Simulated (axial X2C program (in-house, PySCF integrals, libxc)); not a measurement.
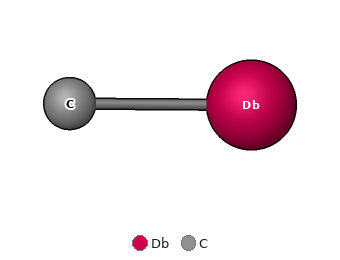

*The molecule at the reference distance of 1.917 Å.*

**Relativistic diatomic calculation for DbC⁺**

System: DbC⁺, single determinant with M_S = 1 and |Λ| = 1.
Method: M06, spin-free X2C-1e, Db dyall-cv3z, C dyall-v3z (cores contracted) (axial X2C program (in-house, PySCF integrals, libxc)).

The input:
```
{"zs": [105, 6], "q": 1, "bas": ["dyall-cv3z", "dyall-v3z"], "levels": ["PBE0", "HF", "M06"], "cc": true, "r0": 2.03, "thr": -1.0, "nmax": 90, "npts": 10, "nst": 2, "ntry": 6}
```

The line is the task of a batch: nuclear charges, charge, bases, the levels to run, a first guess of the distance and further settings. This report covers M06 without spin-orbit coupling. The log is that of the reference distance 1.917 Å.

Launched within a batch (the task file carries these settings):
```bash
python <driver script> task.json out
```

Log:
```
spin-free X2C-1e  M06
basis functions 264  fitting functions 1210  grid points 5076
iter        total energy     max residual
   1     -39559.647514435     5.80e-01
   2     -39559.659489686     1.24e-02
   3     -39559.653632347     3.23e-02
   4     -39559.658948253     1.52e-02
   5     -39559.660831736     1.01e-03
   6     -39559.660840598     4.02e-04
   7     -39559.660843007     1.28e-04
   8     -39559.660844162     8.08e-05
   9     -39559.660844514     6.99e-05
  10     -39559.660844651     9.25e-06
  11     -39559.660844659     1.94e-06
  12     -39559.660844659     3.72e-07
converged
one-electron -53737.73859970  Coulomb 14637.93585270  exact exchange -167.86573281  xc functional -465.90036843  nuclear repulsion 173.90800359
```

The points of the curve:

```csv
R (Å),E (hartree),"dipole (D; origin at the first atom, positive when the second is positive)",highest filled (eV),lowest empty (eV)
1.802,−39559.649589,−0.76,−13.23,−11.09
1.859,−39559.657735,−0.81,−13.30,−10.87
1.917,−39559.660845,−0.85,−13.17,−10.67
1.984,−39559.659579,−0.88,−12.90,−10.46
2.051,−39559.654414,−0.88,−12.66,−10.26
```

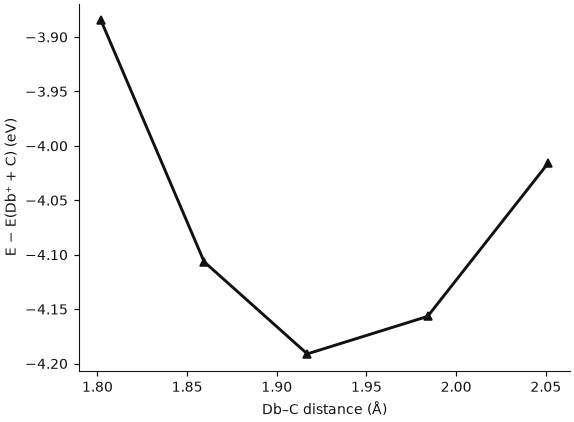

*Energy at 5 bond lengths, for one set of occupations held fixed; the line joins the points.*

A polynomial of degree 3 through 5 points gives rₑ = 1.932 Å, ωₑ = 841.1 cm⁻¹ and Bₑ = 0.3932 cm⁻¹. The minimum lies 4.19 eV below Db⁺ + C, each computed as one determinant at the same level.

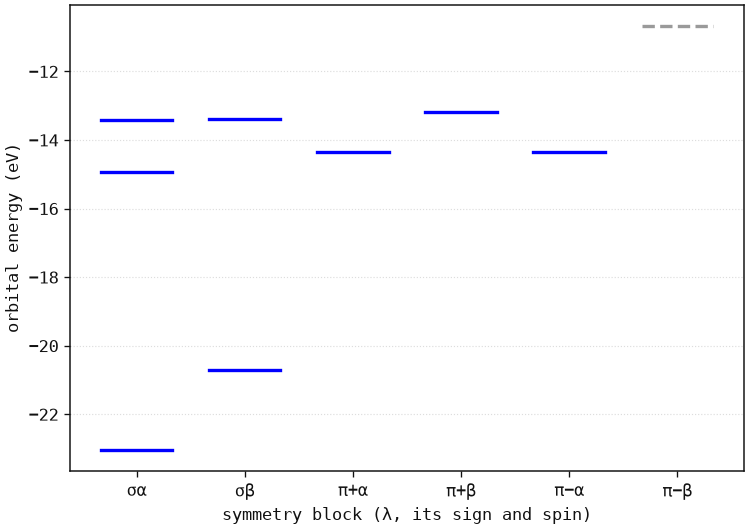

*Orbital energies near the frontier at 1.92 Å, filled (solid) and empty (dashed); a label such as π−α means λ = −1 and α spin.*

The highest filled orbital (π+β; 56 % Db d, 39 % C p) lies at −13.17 eV, the lowest empty one (π−β; 59 % Db d, 36 % C p) at −10.67 eV.

Summary:

| quantity | value |
| --- | --- |
| outcome | converged |
| bond length rₑ | 1.932 Å |
| ωₑ | 841.1 cm⁻¹ |
| energy at the minimum | −39559.66096 hartree |
| depth below the fragments | 4.19 eV |
| largest ⟨S²⟩ along the curve | 2.08 |
| hardware | 1 CPU thread, shared host |
| wall time | 8 s |

Remarks:

To bear in mind: 5 of the 10 points asked for were kept.
